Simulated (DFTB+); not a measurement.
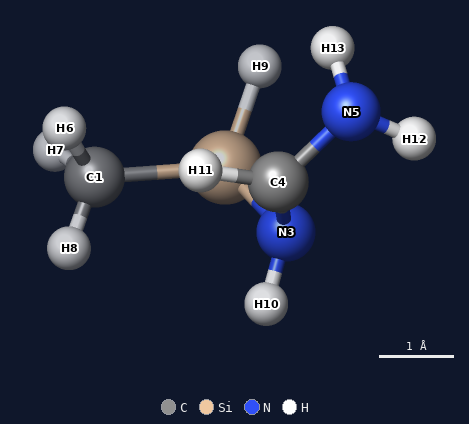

**Figure 1.** The structure as given in the input (ball-and-stick view, seen at a tilt; atoms are numbered from 1 in the order of the input).

Energy and gradient calculation of C2H8N2Si

- system: C2H8N2Si
- method: GFN2-xTB, R-SCC, dispersion built in (DFTB+ 25.1)

The geometry: force field.

Log:
```
|  DFTB+ development version (commit: a23bfb2)

Reading input file 'dftb_in.hsd'
Parser version: 14

--------------------------------------------------------------------------------

Processed input in HSD format written to 'dftb_pin.hsd'

Starting initialization...
--------------------------------------------------------------------------------
OpenMP threads:              1
Chosen random seed:          970586084
Current stacksize:           unlimited
Mode:                        Static calculation
Self consistent charges:     Yes
SCC-tolerance:                 0.100000E-01
Max. scc iterations:                    100
Shell resolved Hubbard:      Yes
Spin polarisation:           No
Nr. of up electrons:            15.000000
Nr. of down electrons:          15.000000
Periodic boundaries:         No
Electronic solver:           Relatively robust
Mixer:                       Broyden mixer
Mixing parameter:                  0.200000
Nr. of chrg. vec. in memory:            100
Max. SCC-cycles:                        100
tblite library version:      0.3.0
-> parametrization:          GFN2-xTB
-> repulsion:                Yes
-> dispersion:               Yes
-> halogen bonding:          No
-> electrostatics:           Yes
   -> isotropic:             Yes
   -> anisotropic:           Yes
   -> third-order:           Yes
Electronic temperature:              0.950045E-03 H      0.258520E-01 eV
Initial charges:             Set automatically (system chrg:   0.000E+00)
Included shells:             C:  s, p
                            Si:  s, p, d
                             N:  s, p
                             H:  s
Extra options:
                             Mulliken analysis
                             Force calculation
Force type                   original

--------------------------------------------------------------------------------

***  Geometry step: 0

 iSCC Total electronic   Diff electronic      SCC error
    1   -0.15569629E+02    0.00000000E+00    0.14488664E+01
    2   -0.15863200E+02   -0.15569629E+02    0.10347921E+01
    3   -0.15941821E+02   -0.29357130E+00    0.85609906E+00
    4   -0.15938269E+02   -0.78621429E-01    0.66679169E+00
    5   -0.15950301E+02    0.35523480E-02    0.67650397E+00
    6   -0.15991256E+02   -0.12032205E-01    0.21534315E+00
    7   -0.15991740E+02   -0.40954451E-01    0.17341661E+00
    8   -0.15994654E+02   -0.48482249E-03    0.94647673E-01
    9   -0.15996513E+02   -0.29132663E-02    0.28341278E-01
   10   -0.15996941E+02   -0.18597178E-02    0.14875578E-01
   11   -0.15997111E+02   -0.42721583E-03    0.54133608E-02

Total Energy:                      -15.7905305877 H         -429.6822 eV
Extrapolated to 0K:                -15.7905305879 H         -429.6822 eV
Total Mermin free energy:          -15.7905305881 H         -429.6822 eV
Force related energy:              -15.7905305881 H         -429.6822 eV

--------------------------------------------------------------------------------
--------------------------------------------------------------------------------
--------------------------------------------------------------------------------
Missing                                +       0.01 (100.0%)       0.01 (100.0%)
Total                                  =       0.01 (100.0%)       0.01 (100.0%)
--------------------------------------------------------------------------------
```

File detailed.out:
```
Fermi distribution function

Calculation with static geometry

********************************************************************************
 iSCC Total electronic   Diff electronic      SCC error
   11   -0.15997111E+02   -0.42721583E-03    0.54133608E-02
********************************************************************************

 Total charge:    -0.00000000

 Atomic gross charges (e)
 Atom           Charge
    1      -0.18930015
    2       0.40968892
    3      -0.32261877
    4      -0.00687398
    5      -0.30293300
    6       0.01952658
    7       0.01524974
    8       0.03990999
    9      -0.07455435
   10       0.15833170
   11      -0.04051703
   12       0.15802675
   13       0.13606359

Nr. of electrons (up):     30.00000000
Atom populations (up)
 Atom       Population
    1       4.18930015
    2       3.59031108
    3       5.32261877
    4       4.00687398
    5       5.30293300
    6       0.98047342
    7       0.98475026
    8       0.96009001
    9       1.07455435
   10       0.84166830
   11       1.04051703
   12       0.84197325
   13       0.86393641

l-shell populations (up)
 Atom Sh.   l       Population
    1   1   0       1.04791892
    1   2   1       3.14138123
    2   1   0       1.37945267
    2   2   1       1.99302102
    2   3   2       0.21783739
    3   1   0       1.34503991
    3   2   1       3.97757886
    4   1   0       1.11169504
    4   2   1       2.89517894
    5   1   0       1.34913775
    5   2   1       3.95379525
    6   1   0       0.98047342
    7   1   0       0.98475026
    8   1   0       0.96009001
    9   1   0       1.07455435
   10   1   0       0.84166830
   11   1   0       1.04051703
   12   1   0       0.84197325
   13   1   0       0.86393641

Orbital populations (up)
 Atom Sh.   l   m       Population  Label
    1   1   0   0       1.04791892  s
    1   2   1  -1       1.03053219  p_y
    1   2   1   0       1.02718415  p_z
    1   2   1   1       1.08366489  p_x
    2   1   0   0       1.37945267  s
    2   2   1  -1       0.87861656  p_y
    2   2   1   0       0.52406708  p_z
    2   2   1   1       0.59033738  p_x
    2   3   2  -2       0.03524960  d_xy
    2   3   2  -1       0.04948099  d_yz
    2   3   2   0       0.03258801  d_z2
    2   3   2   1       0.01970569  d_xz
    2   3   2   2       0.08081311  d_x2-y2
    3   1   0   0       1.34503991  s
    3   2   1  -1       1.29818144  p_y
    3   2   1   0       1.18363559  p_z
    3   2   1   1       1.49576184  p_x
    4   1   0   0       1.11169504  s
    4   2   1  -1       0.97402072  p_y
    4   2   1   0       1.07019506  p_z
    4   2   1   1       0.85096316  p_x
    5   1   0   0       1.34913775  s
    5   2   1  -1       1.34978852  p_y
    5   2   1   0       1.34297350  p_z
    5   2   1   1       1.26103323  p_x
    6   1   0   0       0.98047342  s
    7   1   0   0       0.98475026  s
    8   1   0   0       0.96009001  s
    9   1   0   0       1.07455435  s
   10   1   0   0       0.84166830  s
   11   1   0   0       1.04051703  s
   12   1   0   0       0.84197325  s
   13   1   0   0       0.86393641  s

Fermi level:                        -0.2703056861 H           -7.3554 eV
Band energy:                       -14.8685904835 H         -404.5949 eV
TS:                                  0.0000000004 H            0.0000 eV
Band free energy (E-TS):           -14.8685904839 H         -404.5949 eV
Extrapolated E(0K):                -14.8685904837 H         -404.5949 eV
Input / Output electrons (q):     30.0000000000     30.0000000000

Energy H0:                         -16.0377177037 H         -436.4085 eV
Energy SCC:                          0.0406067998 H            1.1050 eV
Total Electronic energy:           -15.9971109038 H         -435.3035 eV
Repulsive energy:                    0.2150775711 H            5.8526 eV
Total energy:                      -15.7905305877 H         -429.6822 eV
Extrapolated to 0:                 -15.7905305879 H         -429.6822 eV
Total Mermin free energy:          -15.7905305881 H         -429.6822 eV
Force related energy:              -15.7905305881 H         -429.6822 eV

Non-constrained calculation

SCC converged

Total Forces
    1     -0.045117097929      0.062660167289     -0.018465735567
    2     -0.024275135916      0.030739348767     -0.103101978802
    3      0.059197495786     -0.065091778259      0.114095620062
    4     -0.019436177019      0.013189048369      0.000573906718
    5     -0.018636861630      0.016378114776     -0.009720469961
    6     -0.000587538339     -0.023192372156     -0.006118232612
    7      0.005828845313     -0.003045644660      0.012299412104
    8     -0.010173996060     -0.011809737632      0.014428370082
    9     -0.002726103633     -0.002828628253     -0.000421808002
   10      0.010307459247     -0.001340725045     -0.005847906252
   11      0.029129897190     -0.012316155629     -0.010882105613
   12      0.002207478599     -0.001060042307     -0.002024588449
   13      0.014281734392     -0.002281595260      0.015185516291

Maximal derivative component:        0.114096E+00 au

Dipole moment:   -0.63947652   -0.15716606   -0.59091013 au
Dipole moment:   -1.62538732   -0.39947630   -1.50194385 Debye
```

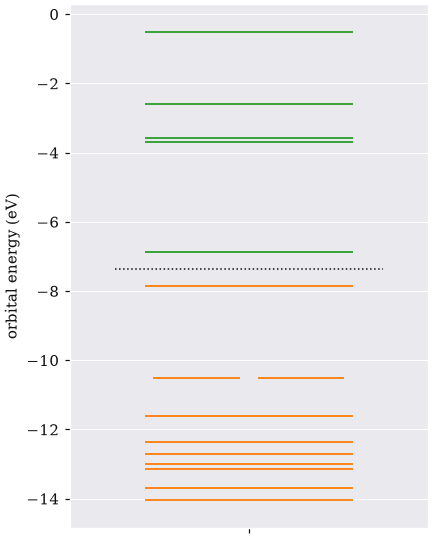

**Figure 2.** Orbital energies near the frontier; the dotted line parts filled from empty levels, and levels within 0.02 eV of each other stand side by side. Highest filled −7.85 eV, lowest empty −6.86 eV, 0.99 eV apart.

This output came from the following input.

Input (dftb_in.hsd):
```
# GFN2-XTB energy and gradient
Geometry = GenFormat {
  <<< "geo.gen"
}
Hamiltonian = xTB {
  Method = "GFN2-xTB"
  SCCTolerance = 0.01
}
Analysis {
  PrintForces = Yes
}
Options {
  WriteResultsTag = Yes
}
InputVersion = 25.1
```

File geo.gen:
```
13 C
C Si N H
   1  1     -1.930900      0.137900     -0.434700
   2  2     -0.344600     -0.603000     -0.873800
   3  3      0.486800     -1.128300      0.372800
   4  1      0.991900      0.058300      1.009300
   5  3      2.228500      0.479300      0.511000
   6  4     -1.847000      1.227100     -0.098700
   7  4     -2.605700      0.210400     -1.320000
   8  4     -2.453600     -0.363100      0.332600
   9  4      0.430600      0.196900     -1.831700
  10  4     -0.003300     -1.724400      1.046100
  11  4      0.198800      0.807700      1.348700
  12  4      2.784500     -0.342900      0.324900
  13  4      2.084500      1.009100     -0.371700
```

Command:
```bash
dftb+ > output.log
```

Results in brief:

- outcome: converged
- Mermin free energy: −15.790531 hartree
- basis functions: 33
- largest force: 7.409 eV/Å
- HOMO: −7.85 eV
- LUMO: −6.86 eV
- dipole moment: 2.25 D
- hardware: 1 thread of Intel Xeon (Granite Rapids), 32 GiB of memory available, shared host
- peak memory: 0.071 GiB

Notes:

Settings chosen away from the usual ones: scf_conv. These settings are looser than, or depart from, a standard set-up, so the numbers are not reference values for this system.

Time and hardware: the DFTB+ run behind this (13 atoms in its input) took 0.04 s (wall time) on one thread of Intel Xeon 6975P-C (Granite Rapids). The machine was shared, so the time is rough.
